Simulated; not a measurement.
**Rh: single-point calculation**

System: Rh (1 atom in the cell).
Method: DFT, PBE, PAW with the program's default frozen-core files, scalar-relativistic, no spin polarisation.

Its volume is 1.03 times that of the source entry. It belongs to a series of runs on one base structure; here: volume scaled by 1.029, to set the pressure.

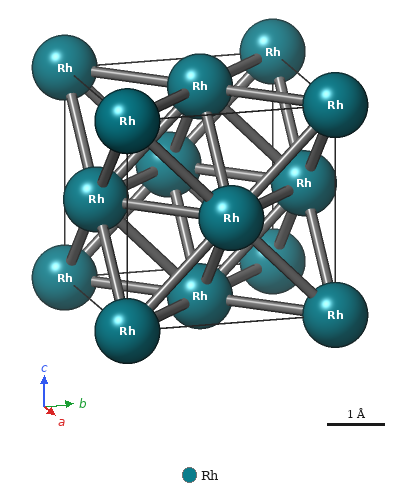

Fig. 1: The structure as given in the input (ball-and-stick view of the cell 4 times as large as that of the calculation, set on its symmetry axes, seen slightly off an axis). An atom can appear more than once, as a periodic image. Near neighbours in the periodic cell (some may lie outside the picture): Rh has 12 Rh at 2.74 Å.

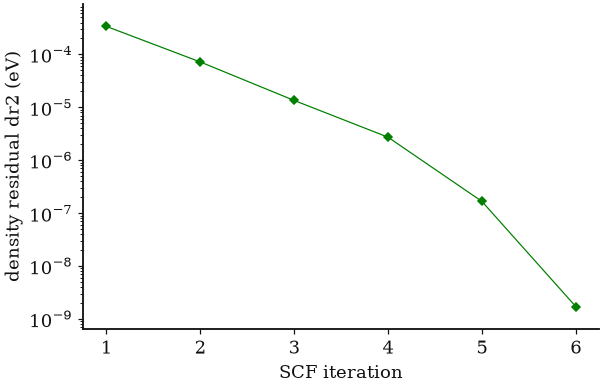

Fig. 2: Convergence of the self-consistent field: density residual dr2 against the SCF iteration. The residual falls at every step.

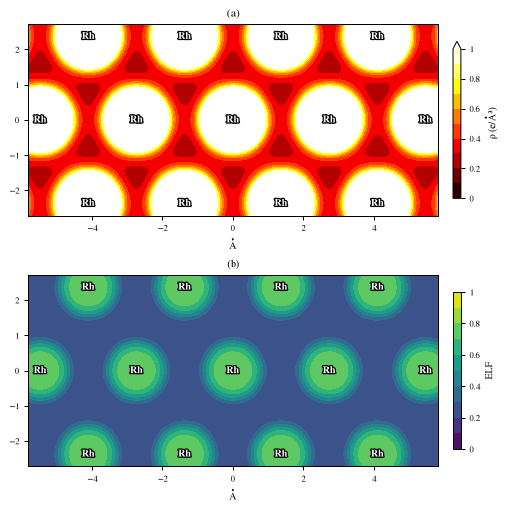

Fig. 3: (a) valence pseudo-density; (b) ELF on the (111) plane of the conventional cell. The section cuts through Rh sites. Rh–Rh (2.74 Å): the density is about 0.34 e/Å³ at the midpoint; the ELF is about 0.25 at the midpoint; no shared electron pair. Away from the nuclei the density in this plane falls to 0.25 e/Å³ at its lowest. The strong features right at Rh lie inside the PAW spheres (semicore, d or f shells) and say nothing about bonding. In a PAW calculation such maps are meaningful between the atoms, not at the nuclei.

These pictures come from the run below.

Input file:
```yaml
crystal:
  lattice:
    - [0.0, 1.9343062895, 1.9343062895]
    - [1.9343062895, 0.0, 1.9343062895]
    - [1.9343062895, 1.9343062895, 0.0]
  atoms:
    - { symbol: Rh, position: [0.0, 0.0, 0.0] }
kpoints:
  mp_grid: { grid: [17, 17, 17] }
scf:
  occupations: { method: fermi_dirac, width: 0.1 }
hamiltonian:
  xc: pbe
  pseudopotentials: { kind: paw }
output:
  forces: true
  stress: true
  eigenvalues: true
  write_density: true
  write_potential: true
  elf: true
  volumetric_format: npy
```

Launched with:
```bash
dft run input.yaml --threads 1 --pin off --max-ram 3584MiB --backend cpu --events-out ev --progress --plain --runs-dir out
```

What the program printed:
```
Engine: dft, x86_64-unknown-linux-gnu
Pseudopotentials: kind: paw
Pseudopotential: Rh, paw, valence charge 17, recommended cutoff 420 eV (normal), Rh.paw
Functional definition: PBE
  parameter kappa = 0.804
  parameter beta = 0.06672455060314922
  exchange = pbe_x(kappa = kappa, mu = beta*pi^2/3)
  correlation = pbe_c(beta = beta)
Crystal: 1 atoms, lattice volume = 14.475 Å³
Basis set: ecut = 420 eV, 283 PW (Γ), exchange–correlation on 40×40×40 points (8 copies of the dense FFT grid, shifted against one another)
Bands: 13, of which v1, the nominal top of the filled ones, is band 9 counted from 1 (8 counted from 0)
Symmetry: 48 space group operations
Space group: Fm-3m (ITA 225), of the structure as read, at distance tolerance 2.4e-5 Å
k-points: 165 of 4913
Non-local potential: Rh, projectors of the file, l = 0: 3, l = 1: 2, l = 2: 2, l = 3: 1
PAW form: soft (Blöchl's): semilocal exchange-correlation on the pseudo side does not see the compensation charge
PAW one-centre angular grid: Rh, 590 points (default); XC on 64 Gauss nodes
Initial density: superposition of atomic densities (neutral atoms: chi_scale 0, normalization atom), corrected by the library's trained network
Initial wavefunctions: pseudopotential atomic-orbital guess
Functional: x = pbe(κ = 0.804, μ = 0.2195149727645171), c = pbe(β = 0.06672455060314922)
SCF iter   1: F=—  HF=-6402.902753 eV  |F-HF|=—  |Δ(HF+E_count)|=         —  Δρ=2.72e-3  dr2=3.39e-4  ethr=1.77e-3  ⟨swp⟩=4.9  Hψ=11774  notcnv=0
preconditioner: auto → none  [metal: Δε(μ)=0.028 eV  Ē_g=13.443 eV  σ=0.100 eV  W_gap=0.07  n_scr=0 (ndim 8)  ℏωp=29.3 eV  f_vac=0.000  D(μ)=1.39/eV (n_scr^D=14)]
SCF iter   2: F=—  HF=-6402.902774 eV  |F-HF|=—  |Δ(HF+E_count)|=   2.15e-5  Δρ=1.40e-3  dr2=7.21e-5  ethr=2.00e-6  ⟨swp⟩=2.9  Hψ=5048  notcnv=0
SCF iter   3: F=—  HF=-6402.902759 eV  |F-HF|=—  |Δ(HF+E_count)|=   1.47e-5  Δρ=7.50e-4  dr2=1.35e-5  ethr=4.24e-7  ⟨swp⟩=2.3  Hψ=3071  notcnv=0
SCF iter   4: F=—  HF=-6402.902764 eV  |F-HF|=—  |Δ(HF+E_count)|=   5.04e-6  Δρ=3.16e-4  dr2=2.73e-6  ethr=7.95e-8  ⟨swp⟩=2.5  Hψ=3204  notcnv=0
SCF iter   5: F=—  HF=-6402.902765 eV  |F-HF|=—  |Δ(HF+E_count)|=   1.11e-6  Δρ=6.77e-5  dr2=1.67e-7  ethr=1.60e-8  ⟨swp⟩=2.1  Hψ=3013  notcnv=0
SCF iter   6: F=-6402.902766 eV  HF=-6402.902766 eV  |F-HF|=1.30e-10  |Δ(HF+E_count)|=   4.49e-8  Δρ=7.20e-6  dr2=1.72e-9  ethr=5.88e-10  ⟨swp⟩=7.9  Hψ=13287  notcnv=0
SCF 1 converged in 6 iterations: F = -6402.902766 eV  dr2 = 1.72e-9
  greatest PAW one-centre occupation: 1.000 electrons in one spin orbital (limit 2), on the Rh atom at site 0 (counted from 0), in its partial waves of l = 0
SCF converged after 6 iterations
Free energy (F): -6402.902766 eV
Harris-Foulkes:  -6402.902766 eV  (|F-HF|=1.30e-10)
Internal energy: -6402.855421 eV  (E = F + TS)
E sigma→0 (E₀):  -6402.879093 eV
Entropy (-TS):   -0.047345 eV (-47.345 meV/atom)
Fermi energy:    20.947085 eV
--- Per-component energies (eV) ---
  E_band       = -106.405628
  E_kinetic    = 571.884684
  E_local      = -1626.272466  (includes V_loc(G=0)·N_el)
  E_nonlocal   = 354.633073
  E_hartree    = 571.106904
  E_xc         = -221.363264
  E_vxc        = -277.835306  (∫ρ·V_xc dr)
  E_paw        = -3586.858802  (= ΣΔE_a)
  E_vpaw       = -271.030477  (= ΣTr[D̂ρ^β])
  E_aug_tail   = 0.000882  (compensation charges beyond the density's cutoff)
  E_ewald      = -2465.986432
  E_smearing   = -0.047345  (= −TS)
  E_closure    = 0.000000  (closes the sum)
  Σ components = -6402.902766   (vs F -6402.902766, Δ=0.00e0)
--- Forces (eV/Å), atoms counted from 1 ---
  atom   1  Rh    -0.00000000     0.00000000     0.00000000
  max |Σ_I F_I| component: 7.40e-32 eV/Å
--- Stress (GPa, compression-positive) ---
       -6.765863      -0.000000      -0.000000
        0.000000      -6.765863       0.000000
       -0.000000      -0.000000      -6.765863
  P = ⅓ Tr σ = -6.7659 GPa (-67.659 kbar)
--- Band table (eV; the first three rows and the last of 165) ---
  k-point 0: bands = ["-57.7700", "-25.2998", "-25.2998", "-25.2998", "13.3625", "18.1121", "18.1121", "18.1121", "20.0346", "20.0346", "36.7927", "41.8576", "41.8576"]
  k-point 1: bands = ["-57.7670", "-25.3212", "-25.3028", "-25.3028", "13.4954", "18.0557", "18.1630", "18.1630", "20.0072", "20.0072", "36.9727", "41.1326", "42.0418"]
  k-point 2: bands = ["-57.7583", "-25.3820", "-25.3111", "-25.3111", "13.8759", "17.9176", "18.2933", "18.2933", "19.9520", "19.9520", "37.4370", "39.6361", "42.5745"]
  k-point 164: bands = ["-57.6506", "-25.7232", "-25.6854", "-25.5269", "16.3308", "17.2201", "17.6409", "19.8807", "21.8056", "29.3616", "30.6725", "31.9672", "33.3789"]
```

File rho_z.tsv:
```
# z_ang	rho[e/angstrom^3]
# format = dft-planar-average/11
# lattice	0.000000000	1.934306290	1.934306290
# lattice	1.934306290	0.000000000	1.934306290
# lattice	1.934306290	1.934306290	0.000000000
# sites	1
# site	45	0.000000000	0.000000000	0.000000000
0.000000	2.425220e0
0.136776	2.342169e0
0.273552	2.104986e0
0.410328	1.753660e0
0.547104	1.356234e0
0.683881	9.843162e-1
0.820657	6.852704e-1
0.957433	4.805223e-1
1.094209	3.653238e-1
1.230985	3.116992e-1
1.367761	2.958846e-1
1.504537	3.116992e-1
1.641313	3.653238e-1
1.778089	4.805223e-1
1.914866	6.852704e-1
2.051642	9.843162e-1
2.188418	1.356234e0
2.325194	1.753660e0
2.461970	2.104986e0
2.598746	2.342169e0
```

File v_z.tsv:
```
# z_ang	v_es[eV]	v_tot[eV]
# format = dft-planar-average/11
# xc	pbe
# density_cutoff_ev	1680
# datasets	Rh=:simpson_from_first_knot:soft
# lattice	0.000000000	1.934306290	1.934306290
# lattice	1.934306290	0.000000000	1.934306290
# lattice	1.934306290	1.934306290	0.000000000
# sites	1
# site	45	0.000000000	0.000000000	0.000000000
0.000000	-4.236825e0	-2.075218e1
0.136776	-3.597378e0	-1.996951e1
0.273552	-1.734997e0	-1.768995e1
0.410328	1.190178e0	-1.410461e1
0.547104	4.919647e0	-9.526817e0
0.683881	9.074426e0	-4.417769e0
0.820657	1.315687e1	6.282560e-1
0.957433	1.663123e1	4.962483e0
1.094209	1.908402e1	8.069463e0
1.230985	2.039168e1	9.778517e0
1.367761	2.076314e1	1.028564e1
1.504537	2.039168e1	9.778517e0
1.641313	1.908402e1	8.069463e0
1.778089	1.663123e1	4.962483e0
1.914866	1.315687e1	6.282560e-1
2.051642	9.074426e0	-4.417769e0
2.188418	4.919647e0	-9.526817e0
2.325194	1.190178e0	-1.410461e1
2.461970	-1.734997e0	-1.768995e1
2.598746	-3.597378e0	-1.996951e1
```

Key numbers:

- outcome: converged
- space group (tolerance 0.01 Å): Fm-3m (225)
- electrons treated: 17
- free energy: −6402.9028 eV
- Fermi energy: 20.947 eV
- pressure: −6.77 GPa
- largest force (length of the vector): under 0.001 eV/Å
- hardware: 1 thread of Intel Xeon (Granite Rapids), 32 GiB of memory available, shared host
- wall time: 1.2 s
- peak memory: 0.35 GiB

Notes:

The cell is under a tension of 6.8 GPa at this level, so it is not at its equilibrium volume.
